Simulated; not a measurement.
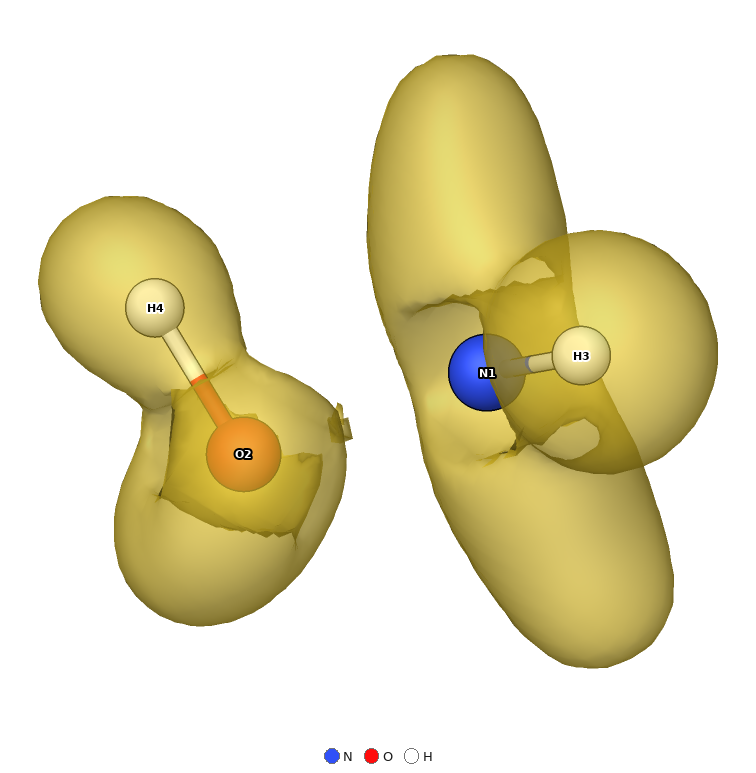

The picture shows: H2NO (charge −1). Isosurface of the ELF at 0.8 (yellow), seen from one side. Only the valence region is drawn (cores and ρ < 0.01 e/Å³ removed).

Geometry: B3LYP-D4/def2-TZVPD; the highest occupied orbital lies above zero, a sign that basis and functional describe the outermost electron poorly.

Level of theory: isolated molecule in a Gaussian basis; Kohn-Sham density functional theory, functional PBE0.

```xyz
4

N    -0.5145    0.1384   -1.5874
O     0.5466   -0.0239   -0.4655
H    -0.9958    0.9783   -1.2339
H     0.1517   -0.7254    0.0587
```

Q: Describe the localisation domains.

A: The surface consists of one joined region spread over several atoms (H, N), in which their bonds and any lone pairs are merged and one joined region spread over several atoms (H, O), in which their bonds and any lone pairs are merged.

Values along some short contacts:
O–H (0.96 Å): the ELF climbs to about 1 towards the hydrogen, as it does in any bond to H; an ordinary covalent bond to hydrogen. N–H (1.03 Å): the ELF climbs to about 1 towards the hydrogen: an ordinary covalent bond to hydrogen.

The run behind this (4 atoms in its input) took 1.1 s of wall time on one thread of Arm Neoverse V2. The command was `dft run input.yaml --threads 1 --pin off --max-ram 2610MiB --events-out events.jsonl --progress --plain --runs-dir runs`. The host was shared, so the time is rough. The program was a development build.
